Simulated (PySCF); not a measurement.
## Electronic structure of C3H5NO (SMILES C[C@H](O)C#N) in real space

Input

```
{"job": {"kind": "nmr", "xc": "PBE0", "basis": "pcSseg-2"}, "charge": 0, "multiplicity": 1}
C     -1.071458    -0.253156    -0.012012
C      0.325651     0.165528     0.416664
O      0.602824     1.517399     0.147073
C      1.335722    -0.713599    -0.197043
N      2.106658    -1.390409    -0.715646
H     -1.801222     0.386948     0.484283
H     -1.265299    -1.293490     0.254678
H     -1.186576    -0.152082    -1.093622
H      0.423326     0.061330     1.500965
H      0.583498     1.652697    -0.805671
```

Launched as:

```sh
OMP_NUM_THREADS=1 python probes_run.py task.json out
```

Geometry: PBE0-D3(BJ)/def2-TZVP.

Method: PBE0/pcSseg-2, SCF density, gas phase, non-relativistic (PySCF 2.14.0).

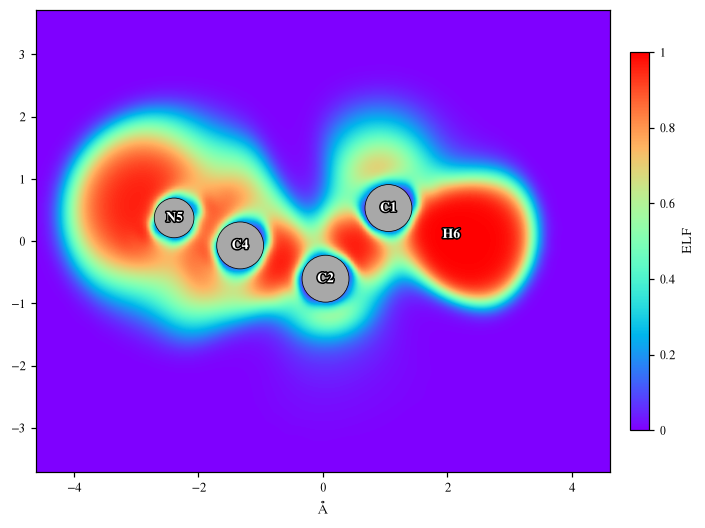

Figure 1. ELF on the plane of atoms C2, C1 and H6. Grey discs cover the atomic cores.

### Interpret the plot.

The plane passes through C, N and H nuclei. C–N (1.15 Å): the ELF peaks at about 0.85 between the atoms; a multiple bond. C–C (1.47 Å): the ELF peaks at about 0.95 between the atoms, as expected for a shared electron pair. C–C (1.52 Å): the ELF peaks at about 0.95 between the atoms (a shared electron pair). C–H (1.09 Å): the ELF climbs to about 1 towards the hydrogen, as it does in any bond to H; an ordinary covalent bond to hydrogen. The ELF also peaks beside N5, away from the bonds: lone-pair regions.

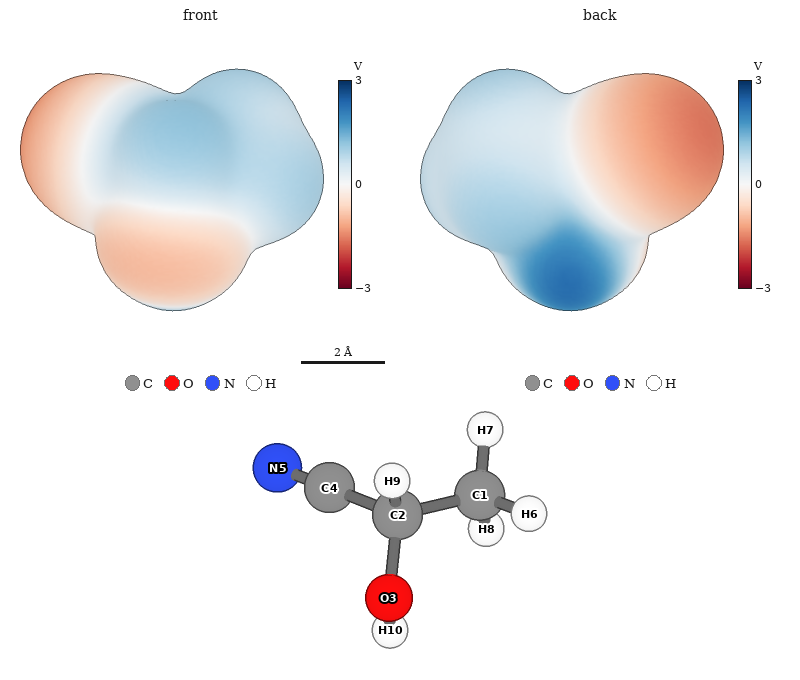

Figure 2. The electrostatic potential painted on the density surface at 0.001 e/bohr³, seen from the front and from behind; the colour scale runs from red (negative) to blue (positive). The bare structure is drawn below in the same view.

### Which sites attract a positive test charge, and which a negative one?

A positive charge is drawn to the negative regions and a negative charge to the positive ones. The most negative region (about −1.6 V, or −37 kcal/mol for a unit charge) lies over N5, the most positive (about +2.2 V, or +51 kcal/mol for a unit charge) over H10. N5 is a likely acceptor of a hydrogen bond.

Timing: the PBE0/pcSseg-2 NMR shielding run behind this (10 atoms in its input) took 45 s on one thread of Arm Neoverse N1, with a peak memory of 0.88 GiB. The host was shared, so the time is rough.
